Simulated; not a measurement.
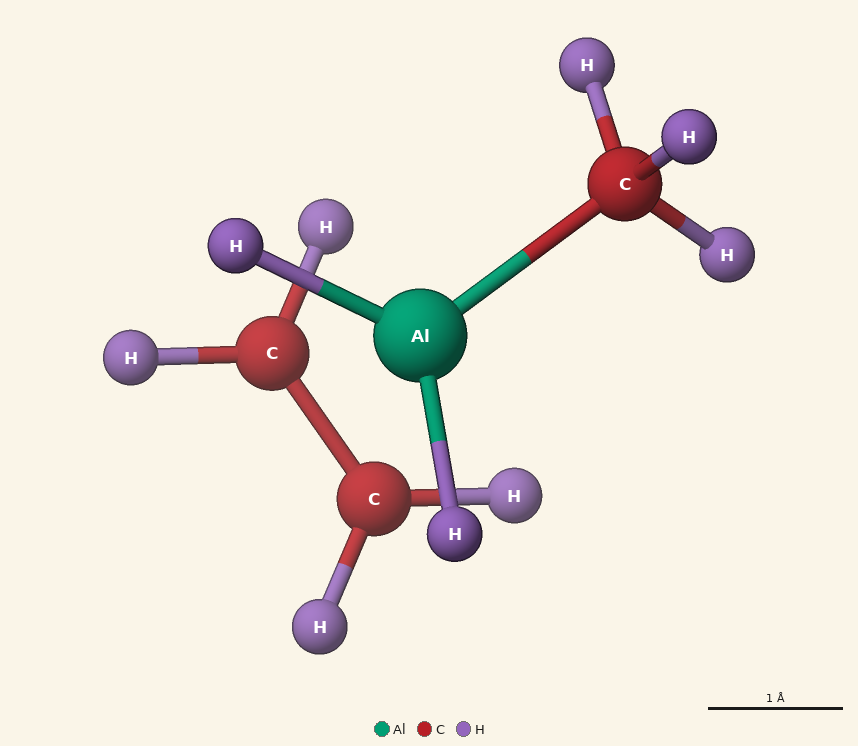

The picture comes from a calculation with the program.

Ball-and-stick drawing of a structure.

Q: Count the atoms of each element.

A: C3H9Al, 13 atoms: 3 carbon, 9 hydrogen and 1 aluminium. Judged by distances it falls into 2 fragments: CH5Al, C2H4.

Q: Count the bonded pairs by element.

A: 7 C–H, 2 Al–H, 1 C–Al, 1 C–C. Sticks follow a distance rule.

A run of the PBE0-D4/def2-TZVP calculation behind this (13 atoms in its input) took 2.4 min on 4 threads of Arm Neoverse V2. The host was shared, and the program was a development build.
